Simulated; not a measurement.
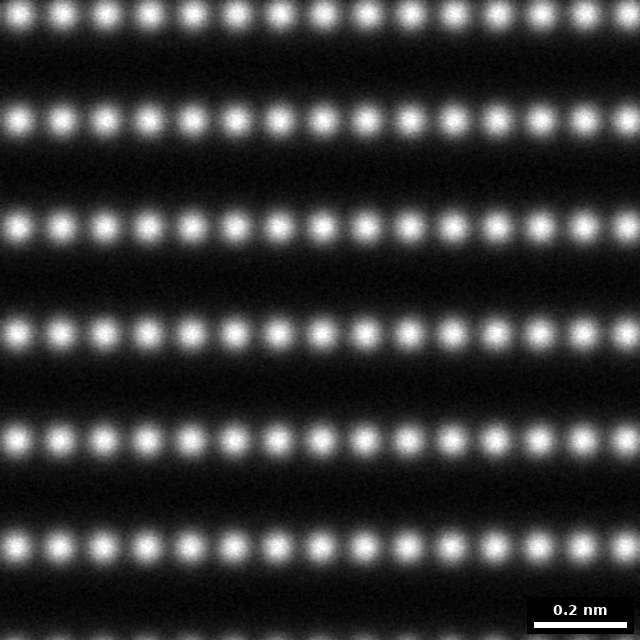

Z-contrast image of Nb (Im-3m, No. 229) along [211]. Simulation: incoherent imaging, intensity Z^1.7 per atom, probe width 0.50 Å, thin sample. The probe carries 25 % of its weight in a tail 2.5 times as wide. The display is stretched by a gamma of 0.8; percentages refer to the linear signal. Shot noise and a slight drift were added. Structure used: the input geometry of an electronic-structure calculation (not necessarily at equilibrium).

Interpret the image.

Answer. The columns repeat on a rectangular net of 0.95 × 2.33 Å (plane group p2mm). All columns are alike (Nb). The shortest distance between visible columns is 0.95 Å in projection. Along the beam the structure repeats every 8.08 Å (by the cell; the image doesn't show it).

Timing: a run of the PBE single point behind this took 0.37 s on 8 threads (processor not recorded). The program was a development build.
